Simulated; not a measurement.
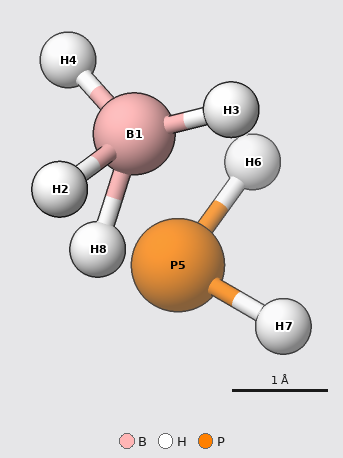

**Figure 1.** The structure as given in the input (ball-and-stick view, seen at a tilt; atoms are numbered from 1 in the order of the input). Bond lengths as drawn: B–H 1.20 to 1.28 Å and H–P 1.42 to 1.43 Å.

# Molecular dynamics, with input and output: BPH$_{6}$ (part 1 of 3)

The run: molecular dynamics of BPH$_{6}$. Method and program: RKS B3LYP-D4/def2-SVP.

It belongs to a series of runs on one base structure; here: dynamics from the highest image of the converged band. Figures and captions count atoms from 1; the log counts them from 0 in places.

What the program printed
```
Engine: dft, aarch64-unknown-linux-gnu
Functional definition: B3LYP
  parameter a0 = 0.2
  parameter ax = 0.72
  parameter ac = 0.81
  exchange = (1 - a0 - ax)*slater_x + ax*b88_x + a0*exact_x
  correlation = (1 - ac)*vwn_rpa_c + ac*lyp_c
669 factors; integrals over basis functions are off by at most 4.5e-4 eV
mean field evaluation 1: about -10055.6575 eV, gradient 2.6e1 eV
mean field evaluation 2: about -10055.3463 eV, gradient 2.7e1 eV
mean field evaluation 4: about -10058.1093 eV, gradient 9.3e-1 eV
mean field evaluation 8: about -10058.1119 eV, gradient 5.7e-3 eV
mean field -10058.11190380 eV, -369.6287948316 hartree, gradient 3.0e-5 eV, S^2 0.000000; 0 other end points of the search recorded, 0 dependent functions left out
the calculation of the forces begins
reference -10058.11211066 eV, -369.6288024336 hartree; 13, 13 occupied and 49, 49 virtual orbitals, 669 factors
md step     0: t =     0.00 fs  T =   100.0 K  F+E_penalty+E_count = -10058.29109671 eV  E_kin = 0.077556 eV  conserved = -10058.21354071 eV  (21 SCF iters)
these checks for a lower state are left out or cut short: starts, cluster_reference, orbital_swaps, neighbouring_geometries, increment
669 factors; integrals over basis functions are off by at most 4.6e-4 eV
mean field evaluation 16: about -10058.1113 eV, gradient 4.3e-4 eV
mean field -10058.11127735 eV, -369.6287718101 hartree, gradient 9.1e-6 eV, S^2 0.000000; 0 other end points of the search recorded, 0 dependent functions left out
the calculation of the forces begins
reference -10058.11148438 eV, -369.6287794182 hartree; 13, 13 occupied and 49, 49 virtual orbitals, 669 factors
md step     1: t =     0.50 fs  T =    99.0 K  F+E_penalty+E_count = -10058.29031306 eV  E_kin = 0.076780 eV  conserved = -10058.21353350 eV  (21 SCF iters)
[... from here on the SCF iterations and repeated set-up lines of each step are left out, up to the last step ...]
md step     2: t =     1.00 fs  T =    96.1 K  F+E_penalty+E_count = -10058.28808565 eV  E_kin = 0.074570 eV  conserved = -10058.21351604 eV  (20 SCF iters)
md step     3: t =     1.50 fs  T =    91.8 K  F+E_penalty+E_count = -10058.28468600 eV  E_kin = 0.071195 eV  conserved = -10058.21349130 eV  (20 SCF iters)
md step     4: t =     2.00 fs  T =    86.4 K  F+E_penalty+E_count = -10058.28050202 eV  E_kin = 0.067039 eV  conserved = -10058.21346327 eV  (19 SCF iters)
md step     5: t =     2.50 fs  T =    80.6 K  F+E_penalty+E_count = -10058.27597499 eV  E_kin = 0.062539 eV  conserved = -10058.21343621 eV  (19 SCF iters)
md step     6: t =     3.00 fs  T =    74.9 K  F+E_penalty+E_count = -10058.27153177 eV  E_kin = 0.058118 eV  conserved = -10058.21341378 eV  (19 SCF iters)
md step     7: t =     3.50 fs  T =    69.8 K  F+E_penalty+E_count = -10058.26752448 eV  E_kin = 0.054125 eV  conserved = -10058.21339911 eV  (19 SCF iters)
md step     8: t =     4.00 fs  T =    65.5 K  F+E_penalty+E_count = -10058.26418534 eV  E_kin = 0.050792 eV  conserved = -10058.21339331 eV  (19 SCF iters)
md step     9: t =     4.50 fs  T =    62.2 K  F+E_penalty+E_count = -10058.26160637 eV  E_kin = 0.048210 eV  conserved = -10058.21339610 eV  (21 SCF iters)
md step    10: t =     5.00 fs  T =    59.7 K  F+E_penalty+E_count = -10058.25974406 eV  E_kin = 0.046338 eV  conserved = -10058.21340566 eV  (21 SCF iters)
md step    11: t =     5.50 fs  T =    58.1 K  F+E_penalty+E_count = -10058.25844827 eV  E_kin = 0.045029 eV  conserved = -10058.21341908 eV  (20 SCF iters)
md step    12: t =     6.00 fs  T =    56.8 K  F+E_penalty+E_count = -10058.25750891 eV  E_kin = 0.044076 eV  conserved = -10058.21343269 eV  (21 SCF iters)
md step    13: t =     6.50 fs  T =    55.8 K  F+E_penalty+E_count = -10058.25671302 eV  E_kin = 0.043270 eV  conserved = -10058.21344299 eV  (20 SCF iters)
md step    14: t =     7.00 fs  T =    54.7 K  F+E_penalty+E_count = -10058.25590080 eV  E_kin = 0.042454 eV  conserved = -10058.21344708 eV  (20 SCF iters)
md step    15: t =     7.50 fs  T =    53.6 K  F+E_penalty+E_count = -10058.25501127 eV  E_kin = 0.041568 eV  conserved = -10058.21344328 eV  (20 SCF iters)
md step    16: t =     8.00 fs  T =    52.4 K  F+E_penalty+E_count = -10058.25410853 eV  E_kin = 0.040677 eV  conserved = -10058.21343150 eV  (20 SCF iters)
md step    17: t =     8.50 fs  T =    51.5 K  F+E_penalty+E_count = -10058.25338260 eV  E_kin = 0.039969 eV  conserved = -10058.21341334 eV  (20 SCF iters)
md step    18: t =     9.00 fs  T =    51.2 K  F+E_penalty+E_count = -10058.25312328 eV  E_kin = 0.039731 eV  conserved = -10058.21339193 eV  (20 SCF iters)
md step    19: t =     9.50 fs  T =    52.0 K  F+E_penalty+E_count = -10058.25367050 eV  E_kin = 0.040299 eV  conserved = -10058.21337133 eV  (20 SCF iters)
md step    20: t =    10.00 fs  T =    54.1 K  F+E_penalty+E_count = -10058.25535022 eV  E_kin = 0.041994 eV  conserved = -10058.21335578 eV  (23 SCF iters)
md step    21: t =    10.50 fs  T =    58.1 K  F+E_penalty+E_count = -10058.25840855 eV  E_kin = 0.045060 eV  conserved = -10058.21334852 eV  (19 SCF iters)
md step    22: t =    11.00 fs  T =    64.0 K  F+E_penalty+E_count = -10058.26295972 eV  E_kin = 0.049608 eV  conserved = -10058.21335132 eV  (21 SCF iters)
md step    23: t =    11.50 fs  T =    71.7 K  F+E_penalty+E_count = -10058.26895945 eV  E_kin = 0.055596 eV  conserved = -10058.21336380 eV  (20 SCF iters)
md step    24: t =    12.00 fs  T =    81.0 K  F+E_penalty+E_count = -10058.27621157 eV  E_kin = 0.062828 eV  conserved = -10058.21338354 eV  (20 SCF iters)
md step    25: t =    12.50 fs  T =    91.5 K  F+E_penalty+E_count = -10058.28440681 eV  E_kin = 0.071000 eV  conserved = -10058.21340652 eV  (22 SCF iters)
md step    26: t =    13.00 fs  T =   102.8 K  F+E_penalty+E_count = -10058.29318549 eV  E_kin = 0.079757 eV  conserved = -10058.21342828 eV  (22 SCF iters)
md step    27: t =    13.50 fs  T =   114.5 K  F+E_penalty+E_count = -10058.30220908 eV  E_kin = 0.088764 eV  conserved = -10058.21344488 eV  (22 SCF iters)
md step    28: t =    14.00 fs  T =   126.1 K  F+E_penalty+E_count = -10058.31122457 eV  E_kin = 0.097771 eV  conserved = -10058.21345365 eV  (23 SCF iters)
md step    29: t =    14.50 fs  T =   137.5 K  F+E_penalty+E_count = -10058.32010746 eV  E_kin = 0.106654 eV  conserved = -10058.21345368 eV  (22 SCF iters)
md step    30: t =    15.00 fs  T =   148.8 K  F+E_penalty+E_count = -10058.32887507 eV  E_kin = 0.115429 eV  conserved = -10058.21344653 eV  (22 SCF iters, 3 dispersion substeps)
md step    31: t =    15.50 fs  T =   160.2 K  F+E_penalty+E_count = -10058.33766606 eV  E_kin = 0.124231 eV  conserved = -10058.21343552 eV  (22 SCF iters, 3 dispersion substeps)
md step    32: t =    16.00 fs  T =   171.8 K  F+E_penalty+E_count = -10058.34669096 eV  E_kin = 0.133266 eV  conserved = -10058.21342506 eV  (22 SCF iters, 3 dispersion substeps)
md step    33: t =    16.50 fs  T =   184.1 K  F+E_penalty+E_count = -10058.35616284 eV  E_kin = 0.142742 eV  conserved = -10058.21342051 eV  (22 SCF iters, 3 dispersion substeps)
md step    34: t =    17.00 fs  T =   197.0 K  F+E_penalty+E_count = -10058.36621752 eV  E_kin = 0.152791 eV  conserved = -10058.21342695 eV  (22 SCF iters, 3 dispersion substeps)
md step    35: t =    17.50 fs  T =   210.7 K  F+E_penalty+E_count = -10058.37683746 eV  E_kin = 0.163389 eV  conserved = -10058.21344843 eV  (22 SCF iters, 3 dispersion substeps)
md step    36: t =    18.00 fs  T =   224.7 K  F+E_penalty+E_count = -10058.38779190 eV  E_kin = 0.174305 eV  conserved = -10058.21348734 eV  (22 SCF iters, 3 dispersion substeps)
md step    37: t =    18.50 fs  T =   238.6 K  F+E_penalty+E_count = -10058.39860598 eV  E_kin = 0.185063 eV  conserved = -10058.21354306 eV  (22 SCF iters, 3 dispersion substeps)
md step    38: t =    19.00 fs  T =   251.4 K  F+E_penalty+E_count = -10058.40857372 eV  E_kin = 0.194962 eV  conserved = -10058.21361146 eV  (22 SCF iters, 3 dispersion substeps)
md step    39: t =    19.50 fs  T =   261.9 K  F+E_penalty+E_count = -10058.41682712 eV  E_kin = 0.203143 eV  conserved = -10058.21368409 eV  (22 SCF iters, 3 dispersion substeps)
md step    40: t =    20.00 fs  T =   269.1 K  F+E_penalty+E_count = -10058.42247005 eV  E_kin = 0.208723 eV  conserved = -10058.21374726 eV  (22 SCF iters, 3 dispersion substeps)
md step    41: t =    20.50 fs  T =   272.1 K  F+E_penalty+E_count = -10058.42478021 eV  E_kin = 0.210995 eV  conserved = -10058.21378483 eV  (22 SCF iters, 3 dispersion substeps)
md step    42: t =    21.00 fs  T =   270.3 K  F+E_penalty+E_count = -10058.42345178 eV  E_kin = 0.209672 eV  conserved = -10058.21378027 eV  (22 SCF iters, 3 dispersion substeps)
md step    43: t =    21.50 fs  T =   264.5 K  F+E_penalty+E_count = -10058.41883048 eV  E_kin = 0.205108 eV  conserved = -10058.21372295 eV  (22 SCF iters, 3 dispersion substeps)
md step    44: t =    22.00 fs  T =   255.9 K  F+E_penalty+E_count = -10058.41205400 eV  E_kin = 0.198440 eV  conserved = -10058.21361450 eV  (22 SCF iters, 3 dispersion substeps)
md step    45: t =    22.50 fs  T =   247.0 K  F+E_penalty+E_count = -10058.40500396 eV  E_kin = 0.191531 eV  conserved = -10058.21347328 eV  (22 SCF iters, 3 dispersion substeps)
md step    46: t =    23.00 fs  T =   240.7 K  F+E_penalty+E_count = -10058.40000689 eV  E_kin = 0.186674 eV  conserved = -10058.21333328 eV  (22 SCF iters, 3 dispersion substeps)
md step    47: t =    23.50 fs  T =   239.9 K  F+E_penalty+E_count = -10058.39931020 eV  E_kin = 0.186075 eV  conserved = -10058.21323493 eV  (22 SCF iters, 3 dispersion substeps)
md step    48: t =    24.00 fs  T =   246.6 K  F+E_penalty+E_count = -10058.40447231 eV  E_kin = 0.191262 eV  conserved = -10058.21321026 eV  (22 SCF iters, 3 dispersion substeps)
md step    49: t =    24.50 fs  T =   261.2 K  F+E_penalty+E_count = -10058.41588418 eV  E_kin = 0.202614 eV  conserved = -10058.21326986 eV  (22 SCF iters, 3 dispersion substeps)
md step    50: t =    25.00 fs  T =   282.7 K  F+E_penalty+E_count = -10058.43261443 eV  E_kin = 0.219216 eV  conserved = -10058.21339833 eV  (22 SCF iters, 3 dispersion substeps)
md step    51: t =    25.50 fs  T =   308.3 K  F+E_penalty+E_count = -10058.45264460 eV  E_kin = 0.239084 eV  conserved = -10058.21356081 eV  (22 SCF iters, 3 dispersion substeps)
md step    52: t =    26.00 fs  T =   334.8 K  F+E_penalty+E_count = -10058.47339888 eV  E_kin = 0.259682 eV  conserved = -10058.21371668 eV  (22 SCF iters, 3 dispersion substeps)
md step    53: t =    26.50 fs  T =   359.1 K  F+E_penalty+E_count = -10058.49236797 eV  E_kin = 0.278535 eV  conserved = -10058.21383294 eV  (22 SCF iters, 3 dispersion substeps)
md step    54: t =    27.00 fs  T =   378.7 K  F+E_penalty+E_count = -10058.50762630 eV  E_kin = 0.293735 eV  conserved = -10058.21389172 eV  (22 SCF iters, 3 dispersion substeps)
md step    55: t =    27.50 fs  T =   392.3 K  F+E_penalty+E_count = -10058.51812405 eV  E_kin = 0.304233 eV  conserved = -10058.21389132 eV  (22 SCF iters, 3 dispersion substeps)
md step    56: t =    28.00 fs  T =   399.6 K  F+E_penalty+E_count = -10058.52373484 eV  E_kin = 0.309893 eV  conserved = -10058.21384185 eV  (23 SCF iters, 3 dispersion substeps)
md step    57: t =    28.50 fs  T =   401.5 K  F+E_penalty+E_count = -10058.52511610 eV  E_kin = 0.311356 eV  conserved = -10058.21376004 eV  (22 SCF iters, 3 dispersion substeps)
md step    58: t =    29.00 fs  T =   399.5 K  F+E_penalty+E_count = -10058.52346381 eV  E_kin = 0.309801 eV  conserved = -10058.21366291 eV  (22 SCF iters, 3 dispersion substeps)
md step    59: t =    29.50 fs  T =   395.4 K  F+E_penalty+E_count = -10058.52024431 eV  E_kin = 0.306679 eV  conserved = -10058.21356572 eV  (22 SCF iters, 3 dispersion substeps)
md step    60: t =    30.00 fs  T =   391.3 K  F+E_penalty+E_count = -10058.51695601 eV  E_kin = 0.303476 eV  conserved = -10058.21348031 eV  (22 SCF iters, 3 dispersion substeps)
md step    61: t =    30.50 fs  T =   388.8 K  F+E_penalty+E_count = -10058.51495378 eV  E_kin = 0.301541 eV  conserved = -10058.21341317 eV  (22 SCF iters, 3 dispersion substeps)
md step    62: t =    31.00 fs  T =   389.4 K  F+E_penalty+E_count = -10058.51535505 eV  E_kin = 0.301987 eV  conserved = -10058.21336793 eV  (22 SCF iters, 3 dispersion substeps)
md step    63: t =    31.50 fs  T =   394.1 K  F+E_penalty+E_count = -10058.51899305 eV  E_kin = 0.305646 eV  conserved = -10058.21334666 eV  (22 SCF iters, 3 dispersion substeps)
md step    64: t =    32.00 fs  T =   403.4 K  F+E_penalty+E_count = -10058.52624452 eV  E_kin = 0.312891 eV  conserved = -10058.21335350 eV  (22 SCF iters, 3 dispersion substeps)
md step    65: t =    32.50 fs  T =   416.9 K  F+E_penalty+E_count = -10058.53668583 eV  E_kin = 0.323302 eV  conserved = -10058.21338406 eV  (22 SCF iters, 3 dispersion substeps)
md step    66: t =    33.00 fs  T =   433.3 K  F+E_penalty+E_count = -10058.54946889 eV  E_kin = 0.336042 eV  conserved = -10058.21342692 eV  (22 SCF iters, 3 dispersion substeps)
md step    67: t =    33.50 fs  T =   451.8 K  F+E_penalty+E_count = -10058.56391324 eV  E_kin = 0.350431 eV  conserved = -10058.21348271 eV  (22 SCF iters, 3 dispersion substeps)
md step    68: t =    34.00 fs  T =   471.5 K  F+E_penalty+E_count = -10058.57925033 eV  E_kin = 0.365701 eV  conserved = -10058.21354965 eV  (22 SCF iters, 3 dispersion substeps)
md step    69: t =    34.50 fs  T =   491.1 K  F+E_penalty+E_count = -10058.59446925 eV  E_kin = 0.380846 eV  conserved = -10058.21362306 eV  (22 SCF iters, 3 dispersion substeps)
md step    70: t =    35.00 fs  T =   509.0 K  F+E_penalty+E_count = -10058.60842248 eV  E_kin = 0.394726 eV  conserved = -10058.21369652 eV  (21 SCF iters, 3 dispersion substeps)
md step    71: t =    35.50 fs  T =   523.8 K  F+E_penalty+E_count = -10058.61996700 eV  E_kin = 0.406204 eV  conserved = -10058.21376302 eV  (22 SCF iters, 3 dispersion substeps)
md step    72: t =    36.00 fs  T =   534.2 K  F+E_penalty+E_count = -10058.62809605 eV  E_kin = 0.414282 eV  conserved = -10058.21381428 eV  (22 SCF iters, 3 dispersion substeps)
md step    73: t =    36.50 fs  T =   539.3 K  F+E_penalty+E_count = -10058.63207051 eV  E_kin = 0.418228 eV  conserved = -10058.21384221 eV  (22 SCF iters, 3 dispersion substeps)
md step    74: t =    37.00 fs  T =   538.6 K  F+E_penalty+E_count = -10058.63154563 eV  E_kin = 0.417706 eV  conserved = -10058.21383980 eV  (22 SCF iters, 3 dispersion substeps)
md step    75: t =    37.50 fs  T =   532.4 K  F+E_penalty+E_count = -10058.62668243 eV  E_kin = 0.412882 eV  conserved = -10058.21380080 eV  (22 SCF iters, 3 dispersion substeps)
md step    76: t =    38.00 fs  T =   521.6 K  F+E_penalty+E_count = -10058.61822933 eV  E_kin = 0.404506 eV  conserved = -10058.21372312 eV  (22 SCF iters, 3 dispersion substeps)
md step    77: t =    38.50 fs  T =   507.9 K  F+E_penalty+E_count = -10058.60753834 eV  E_kin = 0.393927 eV  conserved = -10058.21361128 eV  (22 SCF iters, 3 dispersion substeps)
md step    78: t =    39.00 fs  T =   493.8 K  F+E_penalty+E_count = -10058.59647414 eV  E_kin = 0.382995 eV  conserved = -10058.21347946 eV  (22 SCF iters, 3 dispersion substeps)
md step    79: t =    39.50 fs  T =   482.0 K  F+E_penalty+E_count = -10058.58717482 eV  E_kin = 0.373822 eV  conserved = -10058.21335251 eV  (22 SCF iters, 3 dispersion substeps)
md step    80: t =    40.00 fs  T =   475.0 K  F+E_penalty+E_count = -10058.58165959 eV  E_kin = 0.368398 eV  conserved = -10058.21326143 eV  (22 SCF iters, 3 dispersion substeps)
md step    81: t =    40.50 fs  T =   474.7 K  F+E_penalty+E_count = -10058.58135405 eV  E_kin = 0.368121 eV  conserved = -10058.21323312 eV  (22 SCF iters, 3 dispersion substeps)
md step    82: t =    41.00 fs  T =   481.5 K  F+E_penalty+E_count = -10058.58668474 eV  E_kin = 0.373406 eV  conserved = -10058.21327916 eV  (20 SCF iters, 3 dispersion substeps)
md step    83: t =    41.50 fs  T =   494.5 K  F+E_penalty+E_count = -10058.59691362 eV  E_kin = 0.383525 eV  conserved = -10058.21338836 eV  (22 SCF iters, 3 dispersion substeps)
md step    84: t =    42.00 fs  T =   511.6 K  F+E_penalty+E_count = -10058.61031285 eV  E_kin = 0.396783 eV  conserved = -10058.21353024 eV  (22 SCF iters, 3 dispersion substeps)
md step    85: t =    42.50 fs  T =   529.9 K  F+E_penalty+E_count = -10058.62463113 eV  E_kin = 0.410965 eV  conserved = -10058.21366651 eV  (22 SCF iters, 3 dispersion substeps)
md step    86: t =    43.00 fs  T =   546.6 K  F+E_penalty+E_count = -10058.63767860 eV  E_kin = 0.423913 eV  conserved = -10058.21376533 eV  (22 SCF iters, 3 dispersion substeps)
md step    87: t =    43.50 fs  T =   559.6 K  F+E_penalty+E_count = -10058.64782177 eV  E_kin = 0.434012 eV  conserved = -10058.21381013 eV  (22 SCF iters, 3 dispersion substeps)
md step    88: t =    44.00 fs  T =   567.9 K  F+E_penalty+E_count = -10058.65425099 eV  E_kin = 0.440450 eV  conserved = -10058.21380133 eV  (22 SCF iters, 3 dispersion substeps)
md step    89: t =    44.50 fs  T =   571.5 K  F+E_penalty+E_count = -10058.65699244 eV  E_kin = 0.443241 eV  conserved = -10058.21375135 eV  (21 SCF iters, 3 dispersion substeps)
md step    90: t =    45.00 fs  T =   571.3 K  F+E_penalty+E_count = -10058.65673023 eV  E_kin = 0.443052 eV  conserved = -10058.21367789 eV  (21 SCF iters, 3 dispersion substeps)
md step    91: t =    45.50 fs  T =   568.5 K  F+E_penalty+E_count = -10058.65453836 eV  E_kin = 0.440940 eV  conserved = -10058.21359859 eV  (21 SCF iters, 3 dispersion substeps)
md step    92: t =    46.00 fs  T =   564.9 K  F+E_penalty+E_count = -10058.65161127 eV  E_kin = 0.438084 eV  conserved = -10058.21352699 eV  (21 SCF iters, 3 dispersion substeps)
md step    93: t =    46.50 fs  T =   561.6 K  F+E_penalty+E_count = -10058.64905057 eV  E_kin = 0.435580 eV  conserved = -10058.21347060 eV  (22 SCF iters, 3 dispersion substeps)
md step    94: t =    47.00 fs  T =   560.0 K  F+E_penalty+E_count = -10058.64773285 eV  E_kin = 0.434300 eV  conserved = -10058.21343303 eV  (20 SCF iters, 3 dispersion substeps)
md step    95: t =    47.50 fs  T =   560.7 K  F+E_penalty+E_count = -10058.64824910 eV  E_kin = 0.434835 eV  conserved = -10058.21341367 eV  (20 SCF iters, 3 dispersion substeps)
md step    96: t =    48.00 fs  T =   564.1 K  F+E_penalty+E_count = -10058.65090369 eV  E_kin = 0.437493 eV  conserved = -10058.21341085 eV  (20 SCF iters, 3 dispersion substeps)
md step    97: t =    48.50 fs  T =   570.3 K  F+E_penalty+E_count = -10058.65574111 eV  E_kin = 0.442319 eV  conserved = -10058.21342232 eV  (20 SCF iters, 3 dispersion substeps)
md step    98: t =    49.00 fs  T =   579.1 K  F+E_penalty+E_count = -10058.66257824 eV  E_kin = 0.449132 eV  conserved = -10058.21344672 eV  (20 SCF iters, 3 dispersion substeps)
md step    99: t =    49.50 fs  T =   589.9 K  F+E_penalty+E_count = -10058.67102064 eV  E_kin = 0.457535 eV  conserved = -10058.21348541 eV  (22 SCF iters, 3 dispersion substeps)
md step   100: t =    50.00 fs  T =   602.0 K  F+E_penalty+E_count = -10058.68045069 eV  E_kin = 0.466910 eV  conserved = -10058.21354063 eV  (22 SCF iters, 3 dispersion substeps)
md step   101: t =    50.50 fs  T =   614.3 K  F+E_penalty+E_count = -10058.69000163 eV  E_kin = 0.476388 eV  conserved = -10058.21361348 eV  (22 SCF iters, 3 dispersion substeps)
md step   102: t =    51.00 fs  T =   625.2 K  F+E_penalty+E_count = -10058.69855023 eV  E_kin = 0.484849 eV  conserved = -10058.21370153 eV  (22 SCF iters, 3 dispersion substeps)
md step   103: t =    51.50 fs  T =   633.1 K  F+E_penalty+E_count = -10058.70477586 eV  E_kin = 0.490982 eV  conserved = -10058.21379371 eV  (22 SCF iters, 3 dispersion substeps)
md step   104: t =    52.00 fs  T =   636.3 K  F+E_penalty+E_count = -10058.70734057 eV  E_kin = 0.493471 eV  conserved = -10058.21386989 eV  (22 SCF iters, 3 dispersion substeps)
md step   105: t =    52.50 fs  T =   633.5 K  F+E_penalty+E_count = -10058.70520392 eV  E_kin = 0.491301 eV  conserved = -10058.21390328 eV  (22 SCF iters, 3 dispersion substeps)
md step   106: t =    53.00 fs  T =   624.3 K  F+E_penalty+E_count = -10058.69802554 eV  E_kin = 0.484157 eV  conserved = -10058.21386900 eV  (22 SCF iters, 3 dispersion substeps)
md step   107: t =    53.50 fs  T =   609.6 K  F+E_penalty+E_count = -10058.68652489 eV  E_kin = 0.472768 eV  conserved = -10058.21375647 eV  (22 SCF iters, 3 dispersion substeps)
md step   108: t =    54.00 fs  T =   591.9 K  F+E_penalty+E_count = -10058.67261208 eV  E_kin = 0.459031 eV  conserved = -10058.21358088 eV  (22 SCF iters, 3 dispersion substeps)
md step   109: t =    54.50 fs  T =   574.7 K  F+E_penalty+E_count = -10058.65912649 eV  E_kin = 0.445741 eV  conserved = -10058.21338580 eV  (22 SCF iters, 3 dispersion substeps)
```

Run time: the B3LYP-D4/def2-SVP dynamics run behind this (8 atoms in its input) took 4.5 min (wall time) on one thread of Arm Neoverse V1, with a peak memory of 0.1 GiB. Command: `dft run input.yaml --threads 1 --pin off --max-ram 2048MiB --backend cpu --events-out ev --progress --plain --runs-dir out`. The host was shared, so the time is rough. The program was a development build.
